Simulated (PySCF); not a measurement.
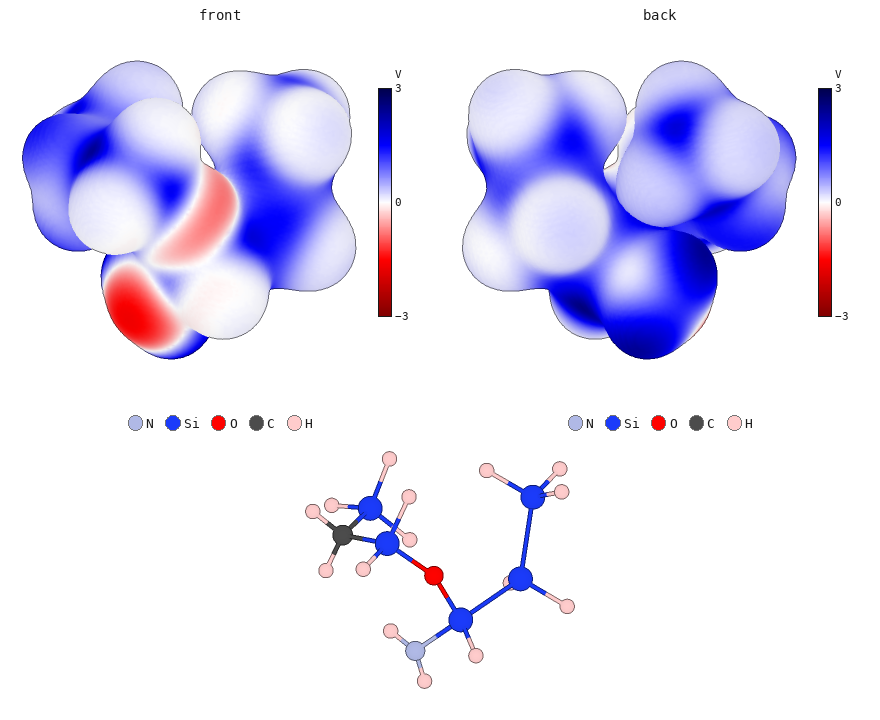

The picture shows: CH₁₅NOSi₅. The electrostatic potential painted on the density surface at 0.004 e/bohr³, seen from the front and from behind; the colour scale runs from red (negative) to blue (positive). The bare structure is drawn below in the same view.

Geometry: GFN2-xTB.

These are results of PBE0/pcSseg-1, SCF density, gas phase, non-relativistic (PySCF), not measurements.

```xyz
23

N     0.1831    1.8520   -1.9529
Si    1.2142    0.5415   -1.4892
O     0.2556   -0.7560   -1.2378
Si   -1.1634   -1.5190   -1.1681
C    -2.4984   -0.3670   -0.4620
Si   -2.0925    0.4150    1.2149
Si    2.3871    0.7103    0.4940
Si    2.1598   -1.0613    1.9689
H    -0.6434    2.0275   -1.4031
H     0.6057    2.7273   -2.2149
H     1.9464    0.2429   -2.7256
H    -1.5205   -1.9472   -2.5225
H    -0.9017   -2.6519   -0.2795
H    -3.4271   -0.9307   -0.3729
H    -2.6971    0.4250   -1.1860
H    -1.9285   -0.6112    2.2463
H    -0.8707    1.2288    1.1392
H    -3.1978    1.3021    1.6064
H     3.8158    0.9389    0.1886
H     2.0418    1.9751    1.1865
H     2.5819   -0.7582    3.3427
H     0.7768   -1.5384    2.0734
H     2.9681   -2.2185    1.5638
```

Question: Which sites attract a positive test charge, and which a negative one?

Answer: A positive charge is drawn to the negative regions and a negative charge to the positive ones. The most negative region (about −1.5 V, or −35 kcal/mol for a unit charge) lies over N1, the most positive (about +2.3 V, or +53 kcal/mol for a unit charge) over Si2, Si4, H9 and H10. N1 is a likely acceptor of a hydrogen bond.

Timing: the PBE0/pcSseg-1 NMR shielding run behind this (23 atoms in its input) took 3.4 min (wall time) on one thread of Intel Xeon at 2.5 GHz, with a peak memory of 1.2 GiB. The host was shared, so the time is rough.
